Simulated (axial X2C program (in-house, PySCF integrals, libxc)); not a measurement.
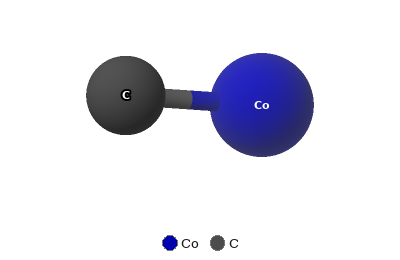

**Figure 1.** The molecule at the reference distance of 1.595 Å.

## Relativistic diatomic calculation, with input and output: CoC

CoC, single determinant with M_S = 3/2 and |Λ| = 3 (not the lowest found). Computed at this level: PBE0, spin-free X2C-1e, Co dyall-cv3z, C dyall-v3z (cores contracted) (axial X2C program (in-house, PySCF integrals, libxc)).

Input file:
```
{"zs": [27, 6], "q": 0, "bas": ["dyall-cv3z", "dyall-v3z"], "levels": ["PBE0", "HF", "TPSSh"], "cc": true, "r0": 1.7, "thr": -2.0, "nmax": 90, "npts": 10, "nst": 2, "ntry": 6}
```

The line is the task of a batch: nuclear charges, charge, bases, the levels to run, a first guess of the distance and further settings. This report covers PBE0 without spin-orbit coupling. The log is that of the reference distance 1.595 Å.

The run was one of a batch that the task file lists, launched with:
```bash
python <driver script> task.json out
```

Output:
```
spin-free X2C-1e  PBE0
basis functions 150  fitting functions 854  grid points 5075
iter        total energy     max residual
   1      -1425.842451476     2.85e+00
   2      -1430.654811467     2.25e-01
   3      -1422.644682773     1.39e+00
   4      -1430.515413043     2.30e-01
   5      -1430.867829882     1.17e-01
   6      -1430.938692486     6.71e-02
   7      -1430.959946467     2.80e-02
   8      -1430.964523168     9.85e-03
   9      -1430.965263550     1.06e-03
  10      -1430.965282855     5.72e-04
  11      -1430.965313771     4.10e-04
  12      -1430.965333146     3.65e-04
  13      -1430.965334561     9.52e-05
  14      -1430.965334725     5.57e-05
  15      -1430.965334851     3.02e-05
  16      -1430.965334979     9.26e-06
  17      -1430.965334987     3.07e-06
  18      -1430.965334987     4.66e-07
converged
one-electron -2086.90885419  Coulomb 667.16592663  exact exchange -15.85747089  xc functional -49.11208899  nuclear repulsion 53.74715246
```

The points of the curve:

| R (Å) | E (hartree) | dipole (D; origin at the first atom, positive when the second is positive) | highest filled (eV) | lowest empty (eV) |
| --- | --- | --- | --- | --- |
| 1.388 | −1430.933148 | −2.12 | −5.31 | −2.96 |
| 1.452 | −1430.952548 | −2.46 | −5.34 | −2.98 |
| 1.499 | −1430.960649 | −2.68 | −5.35 | −2.99 |
| 1.547 | −1430.964569 | −2.89 | −5.37 | −3.02 |
| 1.595 | −1430.965335 | −3.07 | −5.40 | −3.03 |
| 1.651 | −1430.963685 | −3.19 | −5.47 | −3.05 |
| 1.707 | −1430.960894 | −3.22 | −5.56 | −3.11 |
| 1.778 | −1430.956410 | −3.24 | −5.65 | −3.14 |
| 1.866 | −1430.949559 | −3.27 | −5.74 | −3.16 |

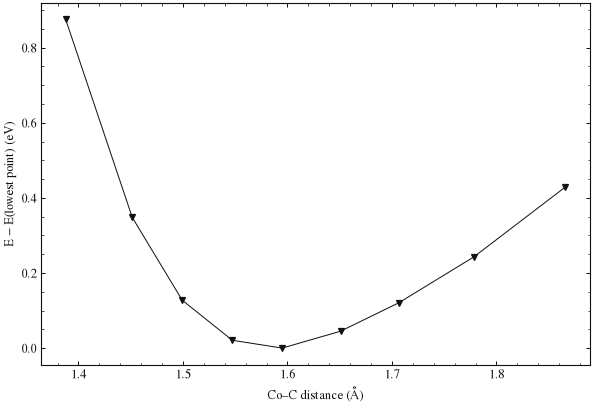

**Figure 2.** Energy at 9 bond lengths, for one set of occupations held fixed; the line joins the points. A polynomial of degree 6 through 9 points gives rₑ = 1.586 Å, ωₑ = 843.6 cm⁻¹, ωₑxₑ = 31 cm⁻¹ and Bₑ = 0.6726 cm⁻¹. The minimum lies 2.75 eV below Co + C, each computed as one determinant at the same level.

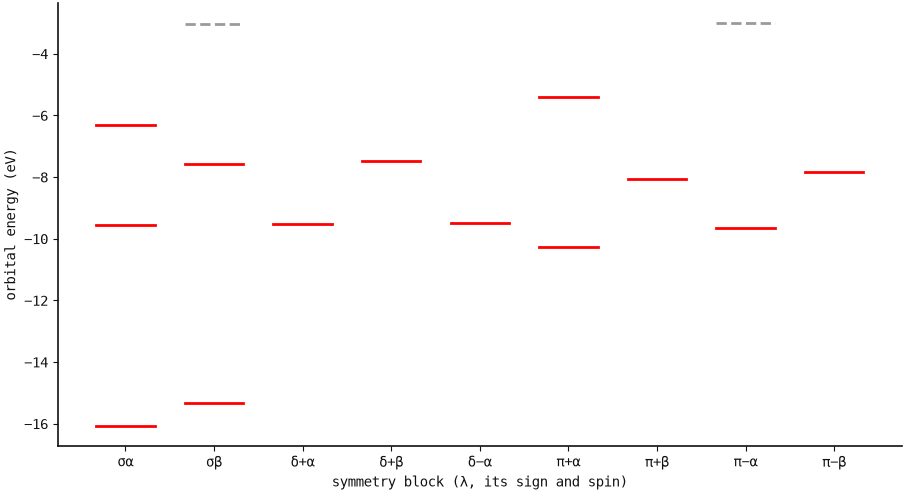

**Figure 3.** Orbital energies near the frontier at 1.59 Å, filled (solid) and empty (dashed); a label such as π−α means λ = −1 and α spin. The highest filled orbital (π+α; 63 % C p, 22 % Co p) lies at −5.40 eV, the lowest empty one (σβ; 48 % Co s, 27 % C p) at −3.03 eV.

Results in brief:

- outcome: converged
- bond length rₑ: 1.586 Å
- ωₑ: 843.6 cm⁻¹
- energy at the minimum: −1430.96535 hartree
- depth below the fragments: 2.75 eV
- largest ⟨S²⟩ along the curve: 3.93
- hardware: 1 thread of Arm Neoverse V1, 24 GiB of memory available, shared host
- wall time: 4 s

Notes:

Limits: 9 of the 10 points asked for were kept.
